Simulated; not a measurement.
System: KCl, space group F-43m (No. 216) (cell built by us, not taken from a database).

Structure:
```xyz
2
Lattice="0.0000 3.2168 3.2168 3.2168 0.0000 3.2168 3.2168 3.2168 0.0000" Properties=species:S:1:pos:R:3 pbc="T T T"
K     0.0000    0.0000    0.0000
Cl    1.6084    1.6084    1.6084
```

Calculation: proper piezoelectric stress tensor of an insulator from Berry phases at small strains, Voigt columns xx yy zz yz xz xy, Cartesian axes of the cell vectors; plane waves with PAW datasets, Γ-centred k mesh. Level: LDA, no spin polarisation.

- wave cutoff: 420 eV
- k mesh: 6×6×6
- occupations: fixed
- pressure: 3.4 GPa
- ions: relaxed
- strain amplitude: 0.002

What does the calculation give for the piezoelectric tensor e in Voigt notation?

The largest components, equal in size at 0.325 C/m², are e14, e25 and e36. Three components exceed 1 % of the largest: e14 = 0.325, e25 = 0.325, e36 = 0.325 C/m².

|  | xx | yy | zz | yz | xz | xy |
| --- | --- | --- | --- | --- | --- | --- |
| x | 0.000 | 0.000 | 0.000 | 0.325 | 0.000 | 0.000 |
| y | 0.000 | 0.000 | 0.000 | 0.000 | 0.325 | 0.000 |
| z | 0.000 | 0.000 | 0.000 | 0.000 | 0.000 | 0.325 |

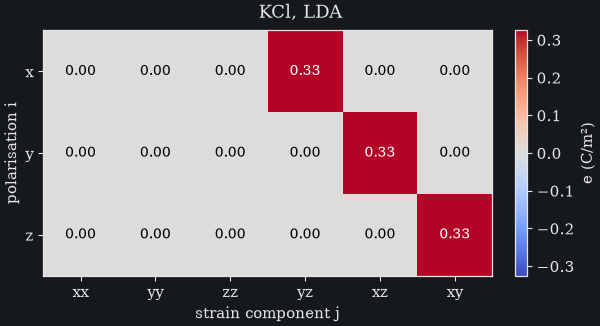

The LDA elastic-constant run behind this (2 atoms in its input) took 73 s (wall time) on one thread of Intel Xeon at 2.5 GHz (Skylake/Cascade Lake), with a peak memory of 0.4 GiB. The command was `dft run input.yaml --threads 1 --pin off --max-ram 2560MiB --backend cpu --events-out ev --progress --plain --runs-dir out`. The host was shared, so the time is rough. The program was a development build.
